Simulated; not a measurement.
# A ladder of settings on amorphous Si0.5Ge0.5 (532 atoms), part 4 of 4

One fixed geometry of amorphous Si0.5Ge0.5 (532 atoms) is solved on a ladder of settings. A setting counts as converged where the r.m.s. difference of forces stays under 1 % of the r.m.s. force.

Kohn-Sham DFT, PBE, PAW (set soft_1), plane waves.

The cell: 266 Si and 266 Ge. The quench rate of 100 K/ps far exceeds what a furnace or splat quench reaches. The starting topology of bonds comes from the classical model. Sampling is at Γ alone, for a cell whose shortest periodic width is 23 Å.

So far. Step 12 (Cutoff 200 eV): Forces differ from the reference by 52 meV/Å r.m.s., 12 % of their size, far over a tolerance of 1 %; the energy by +2004 meV/atom and the pressure by +0.84 GPa. The setting is coarser than the default on purpose. Step 13 (Other settings): Forces differ from the reference by 47 meV/Å r.m.s., 11 % of their size; the pressure by -2.0 GPa.

## Step 16: Structure statistics

Bonds and neighbours are counted at the geometry of the runs.

Density 3.87 g/cm³, 21.62 Å³ an atom.

Pair distribution functions g(r), in bins of 0.2 Å:

```csv
r (Å),total,Ge-Ge,Ge-Si,Si-Si
2.20,0.12,0.03,0.04,0.38
2.40,3.73,2.67,3.78,4.69
2.60,1.90,2.60,1.92,1.19
2.80,0.21,0.49,0.17,0.02
3.00,0.11,0.04,0.16,0.10
3.20,0.41,0.40,0.39,0.46
3.40,0.56,0.50,0.52,0.71
3.60,1.04,1.02,1.10,0.95
3.80,1.61,1.67,1.50,1.81
4.00,1.76,1.42,1.85,1.94
4.20,1.42,1.49,1.46,1.26
4.40,1.03,1.11,1.02,0.99
4.60,0.81,0.78,0.84,0.78
4.80,0.80,0.85,0.77,0.79
5.00,0.83,0.78,0.90,0.74
5.20,0.79,0.90,0.77,0.72
5.40,0.89,0.91,0.88,0.89
5.60,0.99,0.94,0.96,1.07
5.80,1.08,1.05,1.06,1.12
6.00,1.14,1.14,1.13,1.17
6.20,1.06,1.09,1.00,1.13
6.40,1.02,1.06,1.04,0.95
6.60,0.91,0.80,0.93,0.96
6.80,0.94,0.96,0.91,0.97
7.00,1.01,1.02,1.00,1.01
7.20,1.04,1.05,1.04,1.03
7.40,1.00,0.98,1.00,1.02
7.60,1.04,1.06,1.03,1.02
```

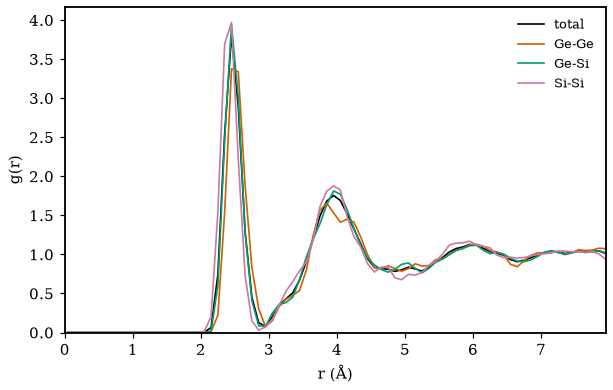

Pair distribution functions, lightly smoothed.

Bonds by pair of elements; cutoffs follow the first minimum of g(r), held within bounds set by covalent radii, and pairs that aren't listed don't count as bonded:

```csv
pair A-B,cutoff (Å),bonds,mean length (Å),spread (Å),shortest (Å),B about A,A about B
Ge-Ge,2.98,286,2.54,0.11,2.29,2.15,2.15
Ge-Si,2.93,562,2.49,0.098,2.28,2.11,2.11
Si-Si,2.88,285,2.43,0.092,2.20,2.14,2.14
```

How many atoms have how many bonded neighbours:

```csv
element,mean,3,4,5,6
Ge,4.26,2,196,64,4
Si,4.26,5,191,67,3
```

Bond angles, per cent of each kind in bins of 5°:

```csv
angle (°),Ge-Ge-Si,Ge-Si-Si,Ge-Ge-Ge,Ge-Si-Ge,Si-Si-Si
55–60,0.6,0.3,1.0,0.6,0.4
60–65,0.6,0.3,1.2,0.6,0.8
65–70,0.1,0.0,0.6,0.0,0.0
70–75,1.7,1.6,1.5,1.7,1.1
75–80,2.6,3.6,1.7,3.6,2.1
80–85,4.4,3.8,2.7,5.7,4.2
85–90,4.9,5.4,5.0,5.3,5.5
90–95,7.7,8.5,8.1,9.3,8.1
95–100,8.6,9.3,11.1,10.0,8.3
100–105,12.6,12.4,13.4,9.8,14.2
105–110,13.1,11.4,12.7,11.2,14.0
110–115,14.1,12.3,11.3,10.4,12.1
115–120,11.4,9.3,11.9,8.7,11.0
120–125,5.1,8.2,5.4,7.6,6.4
125–130,3.6,3.8,2.5,3.8,4.2
130–135,2.2,2.5,2.5,3.2,1.1
135–140,1.7,1.7,2.1,1.3,2.1
140–145,0.4,1.3,1.0,1.1,0.4
145–150,0.8,1.1,1.2,1.5,0.0
150–155,0.7,0.9,0.8,0.6,0.8
155–160,1.2,0.9,0.6,1.5,0.4
160–165,1.2,0.3,0.4,1.1,1.3
165–170,0.3,1.1,0.6,0.8,0.8
170–175,0.3,0.0,0.4,0.6,0.4
175–180,0.0,0.2,0.0,0.0,0.0
```

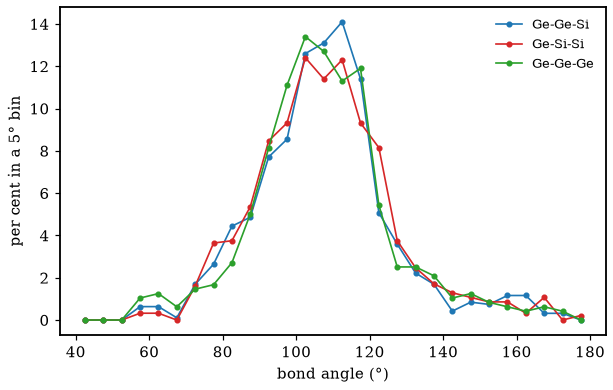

Distributions of the most common bond angles.

Bond angles (no mean is given where the spread exceeds 20°):

```csv
angle,count,mean (°),spread (°)
Ge-Ge-Si,947,108,18.5
Ge-Si-Si,933,108,18.7
Ge-Ge-Ge,479,107,18.8
Ge-Si-Ge,472,-,-
Si-Si-Si,471,108,18.1
```

Bond length by coordination (bonds to H left out):

```csv
element,coordination,atoms,mean bond length (Å)
Ge,3,2,2.40
Ge,4,196,2.48
Ge,5,64,2.58
Ge,6,4,2.63
Si,3,5,2.40
Si,4,191,2.43
Si,5,67,2.52
Si,6,3,2.58
```

Rings of the network by King's shortest-path rule, up to 12 atoms, one path for each pair of neighbours; H, halogens, alkali and alkaline-earth atoms are left out, and the last column divides by all other atoms, bonded or not:

```csv
ring size (atoms),rings,per network atom
3,15,0.028
4,90,0.169
5,387,0.727
6,475,0.893
7,282,0.53
8,38,0.071
9,1,0.002
```

First main peaks of g(r), for some of the pairs, lie near 2.5 Å (Ge-Ge), 2.5 Å (Ge-Si) and 2.4 Å (Si-Si). With the cutoffs above, 74 % of Ge atoms have 4 and 72 % of Si atoms have 4 bonded neighbours. Rings of 6 atoms are the most common (37 % of those counted); sizes run from 3 to 9.

Local excerpt of 12 atoms (numbers count through the whole input) about Ge467, which has 6 bonded neighbours where the commonest count for Ge is 4; x, y, z are measured from there.

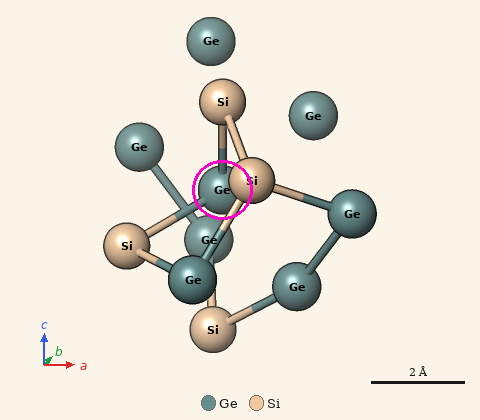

The atoms of the table, within 3.7 Å (arrows a, b, c point along x, y, z); some may hide others; the central atom is ringed.

```csv
atom,x,y,z,distance (Å),bonds,intrinsic-atomic-orbital charge (e),Fx,Fy,Fz (eV/Å)
Ge467,0.00,0.00,0.00,0.00,6,-0.01,0.33,-0.67,0.13
Si192,0.25,-1.33,2.12,2.51,4,0.05,-0.34,-0.19,-0.71
Ge362,-0.67,2.05,-1.41,2.58,5,-0.05,0.39,0.27,-0.08
Si242,-1.79,-1.65,-1.02,2.65,5,0.04,0.17,-0.10,0.01
Ge346,1.77,-0.78,-1.94,2.74,5,-0.07,-0.27,-0.17,-0.07
Ge343,-2.13,1.70,0.62,2.80,5,-0.02,-0.67,0.21,0.37
Ge407,1.67,1.76,1.40,2.80,5,0.00,0.39,-0.09,-0.36
Si8,-0.25,0.25,-3.09,3.11,4,0.11,-0.09,-0.04,0.14
Si148,1.19,-3.01,0.69,3.31,4,0.03,-0.03,0.47,-0.38
Ge291,3.18,-1.86,-0.16,3.69,4,-0.02,-0.49,0.08,0.37
Ge497,-0.03,-3.40,-1.45,3.70,4,-0.02,0.31,-0.05,-0.13
Ge453,-0.67,2.29,2.87,3.74,5,0.01,-0.70,0.26,-0.33
```

The column of bonds counts only the pairs Ge-Ge within 2.98 Å, Ge-Si within 2.93 Å, Si-Si within 2.88 Å; other neighbours, such as metal atoms beside each other in a compound, aren't counted, and periodic images can show an atom twice.

## Step 17: Summary of results

- free energy per atom: -2465.0584 eV/atom
- pressure: 1.254 GPa
- r.m.s. force component: 0.4359 eV/Å
- wall time of the 10 DFT runs: 5.7 min

**Reading.** Tightening the reference moves its forces by 0.024 % with a cutoff of 600 eV, within the tolerance. No finished run tests a denser k-mesh on its own, so convergence there is open, and in a cell without a clear gap sampling can be the largest error. Of the other numerical variants, support functions high (0.036 %) and support functions low (0.094 %) stay within 1 % of the reference; cutoff 200 eV (12 %) lies over 1 %. Dispersion D3(BJ) (7.2 %) and crystal.symmetry.detect = false, hamiltonian.dispersion = "d4" and scf.convergence.dr2_threshold = 0.0001 (11 %) is in doubt, since the dispersion model switches parameters near this geometry. Among the changes of functional, dispersion, potentials or spin set against this reference that can be judged, functional r2SCAN (500 eV) moves the forces most, by 91 meV/Å r.m.s. (21 %). Left aside here: dispersion D3(BJ) (32 meV/Å), spin polarised (0.002 meV/Å) and crystal.symmetry.detect = false, hamiltonian.dispersion = "d4" and scf.convergence.dr2_threshold = 0.0001 (47 meV/Å). Differences between support functions and plane waves include what basis error the plane-wave run still has.

14 levels are partly filled, by over 2 % (at Γ alone): no clear gap opens at this level. Levels of broken or missing bonds inside a gap of the host would look the same. With the cutoffs above, 74 % of Ge atoms have 4 and 72 % of Si atoms have 4 bonded neighbours.

Caveats: In the spin-polarised runs the search for a state of lower energy was switched off. The force components of 0.44 eV/Å r.m.s. come partly from thermal motion and partly from the difference between the classical potential and DFT. The pressure of a single frame lacks the kinetic term.

Measured cost of this study's runs, whether or not they are used above (SiGe, 532 atoms), all on 1 × NVIDIA GB200 (shared by up to 2 runs) with 32 threads of Arm Neoverse V2, shared host:

| run | level | k-mesh | cutoff | runs | wall time |
| --- | --- | --- | --- | --- | --- |
| SCF and DOS | PBE | 1×1×1 | 420 eV | 1 | 28 s |
| SCF and DOS | PBE, low-accuracy support functions | 1×1×1 | 420 eV | 1 | 20 s |
| SCF and DOS | PBE | 1×1×1 | 600 eV | 1 | 46 s |
| SCF and DOS | PBE+D3(BJ) | 1×1×1 | 420 eV | 1 | 26 s |
| SCF and DOS (ended with an error) | PBE | 2×2×2 | – | 2 | 27 to 37 s each |
| SCF and DOS | revPBE | 1×1×1 | 420 eV | 1 | 29 s |
| SCF and DOS | PBE, spin-polarised | 1×1×1 | 420 eV | 1 | 42 s |
| SCF and DOS | r2SCAN | 1×1×1 | 500 eV | 1 | 58 s |
| SCF and DOS | PBE, high-accuracy support functions | 1×1×1 | 420 eV | 1 | 53 s |
| SCF and DOS (altered settings) | PBE | 1×1×1 | 200 eV | 1 | 14 s |
| SCF and DOS (altered settings) | PBE+D4 | 1×1×1 | 420 eV | 1 | 27 s |

[Logs are printed without paths, hosts, clocks, repeated set-up lines and the standing remarks that a program may print on its own settings, such as how far it seeks lower states.]

[Hosts, paths, dates, database ids (printed as entryN), source tags and the programs' standing remarks are cut or masked in the printed files.]
